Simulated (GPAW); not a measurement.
Consider AlN (wurtzite (AlN)1-x(ScN)x, x = 0, P6_3mc).

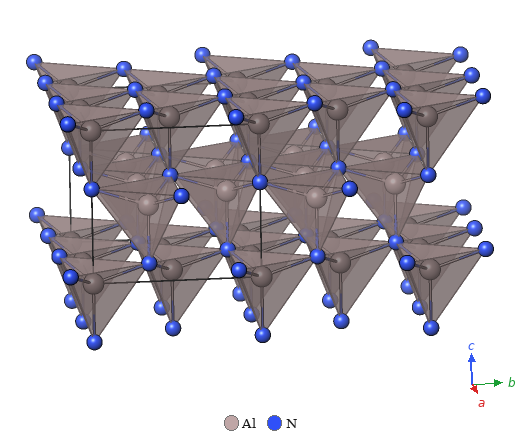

The structure (aluminium light grey, nitrogen blue). 1×2×1 cells are drawn. Some periodic images of atoms are drawn too.

```xyz
16
Lattice="6.2240 0.0000 0.0000 0.0000 5.3901 0.0000 0.0000 0.0000 4.9820" Properties=species:S:1:pos:R:3 pbc="T T T"
Al    0.0000    5.3899    0.0045
N     0.0000    1.7957    0.5928
Al    0.0000    1.7967    2.4954
N     0.0000    5.3901    3.0842
Al    1.5560    2.6949    0.0045
N     1.5561    4.4907    0.5928
Al    1.5560    4.4918    2.4954
N     1.5561    2.6951    3.0842
Al    3.1120    5.3900    0.0045
N     3.1120    1.7957    0.5928
Al    3.1120    1.7967    2.4954
N     3.1120    5.3901    3.0842
Al    4.6680    2.6949    0.0045
N     4.6679    4.4907    0.5928
Al    4.6680    4.4918    2.4954
N     4.6679    2.6951    3.0842
```

Absorber: atom 2, with 3 Al at 1.89 Å and 1 Al at 1.90 Å (tetrahedral). Method: GPAW, LDA, excited-electron core hole (neutral cell), 16-atom cell with 5.0 Å between holes, 4×4×4 k points, dipole transitions, Gaussian full width 0.9 eV up to 4 eV, rising linearly to 3.5 eV at 25 eV.

Question: Where do the maxima of the N K edge fall?

Main maxima up to 23 eV above the zero (height): 2.3 eV (1.89), 4.8 eV (2.32), 7.0 eV (2.09), 10.9 eV (0.68) and 20.8 eV (1.14). A K edge sees empty p states on the absorber. The total-energy difference is 403.58 eV. One term is added: -7.76 eV, since the hole is spin-paired here and a spin-polarised one costs that much less in the free atom (computed apart). The photon energy is then 395.82 eV. The functional leaves an error in such absolute values: in the free atom LDA prices this hole 3.5 eV below PBE (computed apart), and PBE is itself good to a few eV.

The N K spectrum (energy from the bottom of the conduction band, which holds the excited electron; intensity scaled to a mean of 1 over the first 20 eV; polarised curves are means over the symmetry-equivalent atoms):

```
E (eV)  isotropic  ε ⊥ c  ε ∥ c
  -2.0       0.00   0.00   0.00
  -0.5       0.00   0.00   0.00
   1.0       0.29   0.27   0.33
   2.5       1.84   1.80   1.94
   4.0       1.55   1.78   1.10
   5.5       1.84   1.81   1.91
   7.0       2.09   1.84   2.58
   8.5       0.92   0.97   0.80
  10.0       0.60   0.73   0.35
  11.5       0.63   0.60   0.69
  13.0       0.37   0.33   0.46
  14.5       0.47   0.47   0.48
  16.0       0.53   0.50   0.58
  17.5       0.82   0.79   0.87
  19.0       1.06   1.11   0.97
  20.5       1.14   1.21   0.99
  22.0       1.06   1.09   1.01
  23.5       0.80   0.74   0.92
```

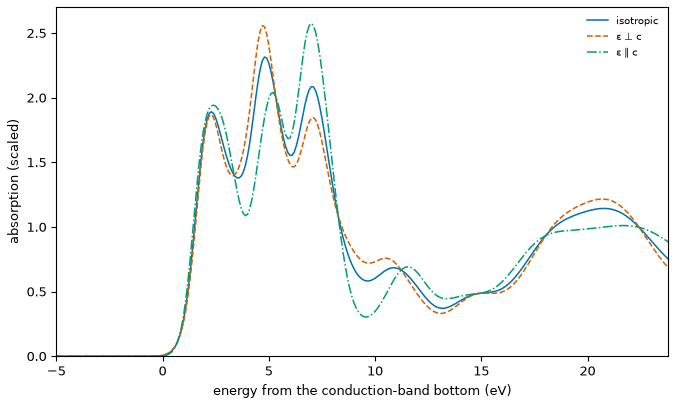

The N K edge.

The holes are only 5.0 Å apart, so the shape is probably not converged with cell size; no larger cell was run here. The mesh is coarse (0.32 Å⁻¹ between points), so small maxima may be mesh ripples. Lifetime broadening is put in by hand, and intensities beyond about 20 eV depend on it and on the partial waves.

Run times and hardware (GPAW, LDA, AlN, 16 atoms, cutoff 500 eV), all on 4 MPI ranks of Arm Neoverse V1, shared host:

| run | k-mesh | spectrum's k-mesh | empty bands | core hole | wall time |
| --- | --- | --- | --- | --- | --- |
| SCF | 4×5×5 | – | – | – | 44 s |
| core-level spectrum | 3×3×3 | 4×4×4 | 87 | XCH | 1.7 min |

[Banner, clock and machine lines of the logs are left out without a mark of their own.]

[Logs are printed without paths, hosts, clocks, repeated set-up lines and the standing remarks that a program may print on its own settings, such as how far it seeks lower states.]

[Hosts, paths, dates, database ids (printed as entryN), source tags and the programs' standing remarks are cut or masked in the printed files.]

[Lists of maxima count a maximum above −3 eV only where it reaches 4 % of the highest in the window and stands out from its surroundings by 2 % of it (1.5 % where it reaches 55 %); shoulders and weaker maxima are passed over, and of the rest the first, up to two pre-edge ones and the few strongest are named.]
